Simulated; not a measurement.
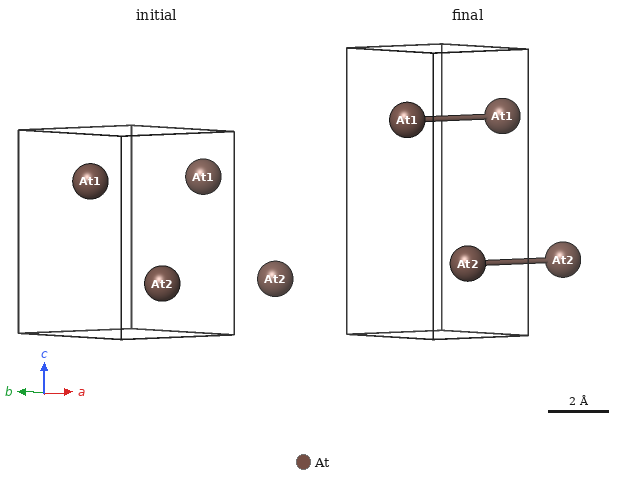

The structure of solid At (built on the hcp type) (coarse preliminary run) before (left) and after (right) a relaxation, at one scale.

The picture is a ball-and-stick view of the cell of the calculation, repeated 2 × 1 × 1 with one cell outlined, seen from a free direction.

Case: volume 51.875 Å^3/atom.

Theory: DFT PBE, scalar-relativistic, plane waves, PAW.

The input:
```yaml
crystal:
  lattice:
    - [4.1859547832, 0.0, 0.0]
    - [-2.0929773916, 3.6251431813, 0.0]
    - [0.0, 0.0, 6.8370594793]
  atoms:
    - { symbol: At, position: [0.3333333333, 0.6666666667, 0.75] }
    - { symbol: At, position: [0.6666666667, 0.3333333333, 0.25] }
basis:
  ecutwfc: 600
  ecutrho_ratio: 5
kpoints:
  mp_grid: { grid: [6, 6, 4] }
hamiltonian:
  xc: pbe
scf:
  occupations: { method: gaussian, width: 0.05 }
output:
  forces: true
  stress: true
  eigenvalues: true
relax:
  f_tol: 0.01
  max_steps: 40
  cell: { stress_tol: 0.1, fix: [volume] }
```

Summarise the run.

Answer. After 15 accepted moves (19 points after the start) the energy has fallen by 342 meV per atom. All forces vanish by symmetry, so only the cell relaxes. The pressure goes from −2.88 to −0.03 GPa. The line search rejected the trial step at point 8 of the run, counted from 0. At 3 points the geometry stayed and the basis and grid were re-selected for the new cell (energy shift of 70.3 meV per atom at most each time). The atoms keep their places relative to the cell (all moves are under 0.005 Å). The drawn cell changes at constant volume: a = b 4.186 → 3.527 Å (−15.7 %), c 6.837 → 9.631 Å (+40.9 %). Among the contacts that change: At1–At1 4.186 → 3.527 Å. The space group stays P6_3/mmc (No. 194). The run took roughly 2.3 core-minutes on a shared host.

Limits of the set-up: the cutoff lies below the recommended one.
